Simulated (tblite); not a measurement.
**GFN1-xTB run of CH4MgOS (SMILES C[S][Mg][OH])**

What is the vertical ionisation energy of CH4MgOS at GFN1-xTB? Input form: a Python script.

Program for the calculation: tblite 0.8.0.

7 further runs of the same task are left out: 7 set aside as unsound or not needed.

## (1) The structure to begin with

CH4MgOS: 8 atoms, total charge 0, spin state singlet. SMILES: `C[S][Mg][OH]`. Geometry: relaxed at PBE0-D4/def2-TZVP.

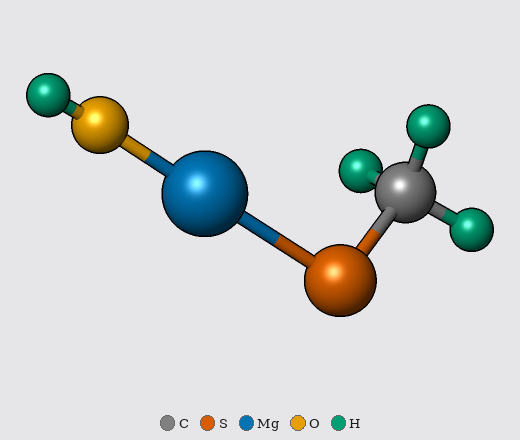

The structure, seen from a chosen angle (carbon grey, sulfur orange, magnesium blue, oxygen amber, hydrogen teal).

## (2) Energy and gradient at GFN1-xTB

The input, run.py:

```python
import json
import numpy as np
from tblite.interface import Calculator

symbols = ["C", "S", "Mg", "O", "H", "H", "H", "H"]
numbers = np.array([6, 16, 12, 8, 1, 1, 1, 1])
positions = np.array([  # bohr
    [0.348277, 3.202330, -0.738505],
    [2.607444, 1.065617, 0.762882],
    [0.506258, -2.700230, 0.867384],
    [-1.154245, -5.580739, 0.841117],
    [1.246652, 5.053506, -0.831102],
    [-0.108092, 2.614814, -2.658845],
    [-1.385547, 3.386389, 0.357725],
    [-1.886514, -7.149590, 1.293895],
])

tb = Calculator("GFN1-xTB", numbers, positions, charge=0, uhf=0)
res = tb.singlepoint()

print(f"E(total): {res.get('energy') * 627.5095:.8f} kcal/mol")
eps = np.atleast_2d(res.get("orbital-energies")) * 27.211386
occ = np.atleast_2d(res.get("orbital-occupations"))
filled = occ.sum(axis=0) if eps.shape[0] == 1 else occ[0]
homo = np.nonzero(filled > 0.5)[0].max()
print(f"HOMO {eps[0, homo]:.4f} eV")
if homo + 1 < eps.shape[1]:
    print(f"LUMO {eps[0, homo + 1]:.4f} eV, gap {eps[0, homo + 1] - eps[0, homo]:.4f} eV")
mu = res.get("dipole") * 2.541746
print(f"dipole: {np.linalg.norm(mu):.4f} D, components " + " ".join(f"{c:.4f}" for c in mu))
q = res.get("charges")
g = res.get("gradient")
print("atom     charge      dE/dx        dE/dy        dE/dz   (Eh/bohr)")
for i, s in enumerate(symbols):
    print(f"{s:<2}{i + 1:<3} {q[i]:9.4f} {g[i, 0]:12.7f} {g[i, 1]:12.7f} {g[i, 2]:12.7f}")
print(f"gradient norm {np.linalg.norm(g):.6f} Eh/bohr")
out = {k: np.asarray(res.get(k)).tolist() for k in ("energy", "gradient", "charges", "dipole", "orbital-energies", "orbital-occupations")}
out.update(symbols=symbols, positions=(positions * 0.529177210903).tolist())
json.dump(out, open("results.json", "w"))
```

The run is started by

```bash
$ python run.py
```

What it wrote:

```text
------------------------------------------------------------
  cycle        total energy    energy error   density error
------------------------------------------------------------
      1     -13.09200235344  -1.3181299E+01   7.0646866E-01
      2     -13.26563171277  -1.7362936E-01   3.4452980E-01
      3     -13.30127758252  -3.5645870E-02   2.9369994E-01
      4     -13.37497713320  -7.3699551E-02   7.7099740E-02
      5     -13.36802076544   6.9563678E-03   7.4669653E-02
      6     -13.38221243595  -1.4191671E-02   1.5491846E-02
      7     -13.38294297811  -7.3054217E-04   3.7049633E-03
      8     -13.38298325397  -4.0275854E-05   4.0294229E-04
      9     -13.38298335375  -9.9781705E-08   3.6930539E-04
     10     -13.38298359944  -2.4569412E-07   9.6589072E-05
     11     -13.38298362187  -2.2428521E-08   2.2305194E-05
     12     -13.38298362336  -1.4913315E-09   2.8225175E-06
------------------------------------------------------------

 total:                                   0.003 sec
E(total): -8397.94936201 kcal/mol
HOMO -10.9679 eV
LUMO -7.8566 eV, gap 3.1112 eV
dipole: 0.9762 D, components -0.7305 0.6473 0.0181
atom     charge      dE/dx        dE/dy        dE/dz   (Eh/bohr)
C 1     -0.0113   -0.0002147    0.0007419   -0.0002216
S 2     -0.2169    0.0080687    0.0060290    0.0022260
Mg3      0.5629   -0.0029730   -0.0043397   -0.0011400
O 4     -0.7747   -0.0049548   -0.0102212    0.0024493
H 5      0.0396   -0.0020978    0.0017443   -0.0013358
H 6      0.0317    0.0000500    0.0003836   -0.0002224
H 7      0.0311   -0.0000643    0.0004832   -0.0000186
H 8      0.3376    0.0021860    0.0051789   -0.0017369
gradient norm 0.017758 Eh/bohr
```

It took 0.1 s on 1 thread of Intel Xeon 6975P-C (Granite Rapids), shared host.

## (3) The doublet cation: energy and one-electron properties at GFN1-xTB

The input, geom.xyz:

```xyz
8

C      0.184300     1.694600    -0.390800
S      1.379800     0.563900     0.403700
Mg     0.267900    -1.428900     0.459000
O     -0.610800    -2.953200     0.445100
H      0.659700     2.674200    -0.439800
H     -0.057200     1.383700    -1.407000
H     -0.733200     1.792000     0.189300
H     -0.998300    -3.783400     0.684700
```

The input, xtb_job.py:

```python
# GFN1-xTB single point with population analysis
import json
import numpy as np
from tblite.interface import Calculator
from tblite.interface import symbols_to_numbers

symbols = list(map(str, np.loadtxt("geom.xyz", skiprows=2, usecols=0, dtype=str, ndmin=1)))
numbers = np.array(symbols_to_numbers(symbols))
positions = np.loadtxt("geom.xyz", skiprows=2, usecols=(1, 2, 3), ndmin=2) / 0.529177210903

xtb = Calculator("GFN1-xTB", numbers, positions, charge=1, uhf=1)
xtb.add("bond-orders")
xtb.add("molecular-multipoles")
wfn = xtb.singlepoint()

thr = 0.1
print(f"Energy: {wfn.get('energy'):.8f} Eh")
eps = np.atleast_2d(wfn.get("orbital-energies")) * 27.211386
occ = np.atleast_2d(wfn.get("orbital-occupations"))
filled = occ.sum(axis=0) if eps.shape[0] == 1 else occ[0]
homo = np.nonzero(filled > 0.5)[0].max()
print(f"HOMO {eps[0, homo]:.4f} eV")
if homo + 1 < eps.shape[1]:
    print(f"LUMO {eps[0, homo + 1]:.4f} eV, gap {eps[0, homo + 1] - eps[0, homo]:.4f} eV")
mu = wfn.get("dipole") * 2.541746
print(f"dipole: {np.linalg.norm(mu):.4f} D, components " + " ".join(f"{c:.4f}" for c in mu))
q = wfn.get("charges")
print("atom     charge    atomic energy/Eh")
for i, (s, e) in enumerate(zip(symbols, wfn.get("energies"))):
    print(f"{s:<2}{i + 1:<3} {q[i]:9.4f} {e:14.6f}")
bo = wfn.get("bond-orders")
bo = bo[..., 0] if bo.ndim == 3 else bo
print("Bond orders above {}:".format(thr))
for i in range(len(symbols)):
    for k in range(i):
        if bo[i, k] > thr:
            print(f"  {symbols[k]}{k + 1}-{symbols[i]}{i + 1}  {bo[i, k]:.3f}")
print("traceless quadrupole (xx xy yy xz yz zz, e bohr^2):", np.round(wfn.get("quadrupole"), 4))
out = {k: np.asarray(wfn.get(k)).tolist() for k in ("energy", "gradient", "charges", "dipole", "orbital-energies", "orbital-occupations", "bond-orders", "energies", "quadrupole")}
out.update(symbols=symbols, positions=(positions * 0.529177210903).tolist())
json.dump(out, open("results.json", "w"))
```

The run is started by

```bash
$ python xtb_job.py
```

What it wrote:

```text
------------------------------------------------------------
  cycle        total energy    energy error   density error
------------------------------------------------------------
      1     -12.50565172653  -1.2594949E+01   6.8695467E-01
      2     -12.83363604394  -3.2798432E-01   2.9603188E-01
      3     -12.48079341555   3.5284263E-01   3.3074543E-01
      4     -12.81329626951  -3.3250285E-01   1.5194118E-01
      5     -12.82791345199  -1.4617182E-02   6.8707306E-02
      6     -12.84537049625  -1.7457044E-02   1.8127118E-02
      7     -12.84619192834  -8.2143210E-04   9.1368164E-03
      8     -12.83353758614   1.2654342E-02   5.7193296E-02
      9     -12.84513359909  -1.1596013E-02   1.8607200E-02
     10     -12.84641755745  -1.2839584E-03   3.7880126E-03
     11     -12.84647140094  -5.3843495E-05   5.6070312E-04
     12     -12.84647162803  -2.2708902E-07   4.9064902E-04
     13     -12.84647151199   1.1603963E-07   5.1949905E-04
     14     -12.84647241122  -8.9923032E-07   1.9773492E-04
     15     -12.84647255585  -1.4462971E-07   4.2207992E-05
     16     -12.84647256271  -6.8562116E-09   1.3184505E-06
------------------------------------------------------------

 total:                                   0.003 sec
Energy: -12.84647256 Eh
HOMO -18.1522 eV
LUMO -14.5699 eV, gap 3.5824 eV
dipole: 1.5984 D, components 1.0502 -0.6704 1.0012
atom     charge    atomic energy/Eh
C 1      0.0234      -2.116325
S 2      0.0797      -3.616842
Mg3      0.7302      -0.521125
O 4     -0.6148      -4.824490
H 5      0.1143      -0.467665
H 6      0.1190      -0.464111
H 7      0.1232      -0.461694
H 8      0.4251      -0.374221
Bond orders above 0.1:
  C1-Mg3  0.967
  C1-O4  0.912
traceless quadrupole (xx xy yy xz yz zz, e bohr^2): [ -6.2199   5.0344  11.7477  -1.2974 -12.6043  -5.5278]
```

Wall time 0.12 s (1 thread of Intel Xeon 6975P-C (Granite Rapids), shared host).

Atomic charges (e):

| atom | Mulliken |
| --- | --- |
| C1 | +0.023 |
| S2 | +0.080 |
| Mg3 | +0.730 |
| O4 | -0.615 |
| H5 | +0.114 |
| H6 | +0.119 |
| H7 | +0.123 |
| H8 | +0.425 |

## (4) What came out

At GFN1-xTB:

| quantity | value |
| --- | --- |
| singlet CH4MgOS: total energy | -13.38298 Eh |
| singlet CH4MgOS: dipole moment | 0.98 D |
| singlet CH4MgOS: HOMO energy | -10.97 eV |
| singlet CH4MgOS: LUMO energy | -7.86 eV |
| singlet CH4MgOS: HOMO–LUMO gap | 3.11 eV |
| singlet CH4MgOS: largest force on an atom | 0.598 eV/Å |
| doublet cation: total energy | -12.84647 Eh |
| doublet cation: HOMO energy (as the program lists it) | -18.15 eV |
| doublet cation: LUMO energy (as the program lists it) | -14.57 eV |
| doublet cation: largest force on an atom | 1.435 eV/Å |
| vertical ionisation energy (to the doublet cation) | 14.599 eV |

In words: The vertical ionisation energy comes to 14.60 eV (1409 kJ/mol). The largest force (singlet CH4MgOS) is 0.60 eV/Å: the shape isn't a stationary point for this species at this level. xTB total energies overstate such differences by several eV unless an empirical shift is taken off; none is applied here. Mulliken charges (singlet CH4MgOS) run from -0.77 on O4 to +0.56 on Mg3.
